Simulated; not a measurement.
# BLYP/STO-3G run of BrNO (nitrosyl bromide)

Aim: the energy change on altering one bond length of BrNO (nitrosyl bromide) at BLYP/STO-3G, from 2 runs. 

Program for the calculation: unnamed code.

## Step 1: The system as given

BrNO has 3 atoms, charge 0, and is taken as a singlet. As SMILES, `O=NBr`. The coordinates come from a PBE0-D4/def2-TZVP relaxation.

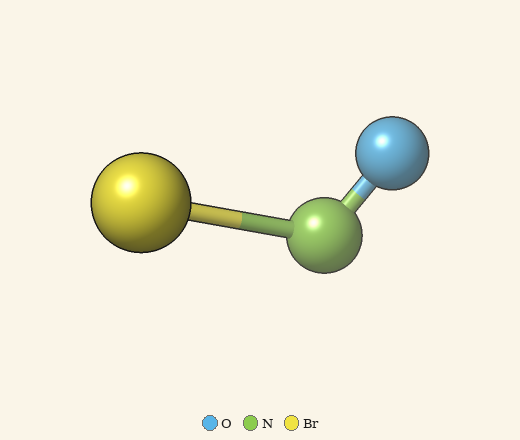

The structure, seen from a chosen angle (oxygen blue, nitrogen green, bromine yellow).

## Step 2: A single-point energy at BLYP/STO-3G

Contents of in.yaml:

```yaml
crystal:
  periodic: [false, false, false]
  atoms:
    - {symbol: O, position_ang: [0.941780, -0.646800, 0.448530]}
    - {symbol: N, position_ang: [-0.044940, -0.636480, -0.092930]}
    - {symbol: Br, position_ang: [-0.896840, 1.283280, -0.355590]}
basis:
  gaussian: {orbitals: STO-3G}
accuracy: high
hamiltonian: {xc: {name: BLYP}}
```

Run with:

```console
$ dft run in.yaml --threads 1 --pin off --max-ram 3480MiB --events-out events.jsonl --progress --plain --runs-dir runs
```

What it wrote:

```text
Warning: RAYON_NUM_THREADS=1 ignored (pool sized by the plan → 1); use --threads N
Functional definition: BLYP
  name "BLYP"
  parameter beta = 0.0042
  parameter a = 0.04918
  parameter b = 0.132
  parameter c = 0.2533
  parameter d = 0.349
  exchange = b88_x(beta = beta)
  correlation = lyp_c(a = a, b = b, c = c, d = d)
394 factors; integrals over basis functions are off by at most 4.4e-8 eV
mean field evaluation 1: about -72759.4749 eV, gradient 2.1e1 eV
mean field evaluation 2: about -72689.3750 eV, gradient 7.6e1 eV
mean field evaluation 4: about -72761.2646 eV, gradient 1.7e1 eV
mean field evaluation 8: about -72761.7979 eV, gradient 1.2e1 eV
mean field evaluation 16: about -72762.6428 eV, gradient 1.3e-8 eV
mean field -72762.64278525 eV, -2673.9778020674 hartree, gradient 2.7e-8 eV, S^2 0.000000; 0 other end points of the search recorded, 0 dependent functions left out
reference -72762.64281322 eV, -2673.9778030949 hartree; 25, 25 occupied and 3, 3 virtual orbitals, 394 factors
Total energy: -72762.64281322 eV, -2673.9778030949 hartree
```

Run time: 1.1 s. Hardware: 1 thread of Intel Xeon Platinum 8375C at 2.90GHz (Ice Lake), shared host; peak memory 0.11 GiB.

## Step 3: The distorted shape at the same level

Contents of job.yaml:

```yaml
crystal:
  periodic: [false, false, false]
  atoms:
    - symbol: O
      position_ang: [1.154751, -1.126730, 0.514194]
    - symbol: "N"
      position_ang: [0.168031, -1.116410, -0.027266]
    - symbol: Br
      position_ang: [-0.896840, 1.283280, -0.355590]
basis:
  gaussian: {orbitals: STO-3G}
hamiltonian: {xc: {name: BLYP}}
accuracy: high
```

Run with:

```console
$ dft run job.yaml --threads 1 --pin off --max-ram 3480MiB --events-out events.jsonl --progress --plain --runs-dir runs
```

What it wrote (excerpt; [...] marks lines left out):

```text
Warning: RAYON_NUM_THREADS=1 ignored (pool sized by the plan → 1); use --threads N
[... 9 set-up lines as earlier in the session ...]
378 factors; integrals over basis functions are off by at most 6.8e-8 eV
mean field evaluation 1: about -72754.9232 eV, gradient 2.6e1 eV
mean field evaluation 2: about -72664.0726 eV, gradient 4.9e1 eV
mean field evaluation 4: about -72691.8843 eV, gradient 8.3e1 eV
mean field evaluation 8: about -72761.8968 eV, gradient 8.6e-2 eV
mean field evaluation 16: about -72731.0150 eV, gradient 5.6e1 eV
mean field evaluation 32: about -72752.7658 eV, gradient 4.6e-3 eV
mean field evaluation 64: about -72761.4639 eV, gradient 5.0e0 eV
mean field -72761.85512790 eV, -2673.9488561937 hartree, gradient 2.0e-8 eV, S^2 0.000000; 4 other end points of the search recorded, 0 dependent functions left out
reference -72761.85515777 eV, -2673.9488572912 hartree; 25, 25 occupied and 3, 3 virtual orbitals, 378 factors
Total energy: -72761.85515777 eV, -2673.9488572912 hartree
```

It took 2 s on 1 thread of Intel Xeon Platinum 8375C at 2.90GHz (Ice Lake), shared host; peak memory 0.11 GiB.

## Step 4: Outcome

At BLYP/STO-3G:

```
                                                          quantity           value
                                         first shape: total energy  -2673.97780 Eh
                                     distorted shape: total energy  -2673.94886 Eh
energy change with the N2–Br3 bond stretched from 2.117 to 2.646 Å        0.788 eV
```

One bond (distorted shape) is far stretched, which a spin-restricted single reference describes badly; a broken-symmetry solution may lie lower. With the N2–Br3 bond stretched from 2.117 to 2.646 Å the energy rises by 0.79 eV (18.2 kcal/mol). The first shape isn't relaxed at this level, so the change isn't measured from a minimum.
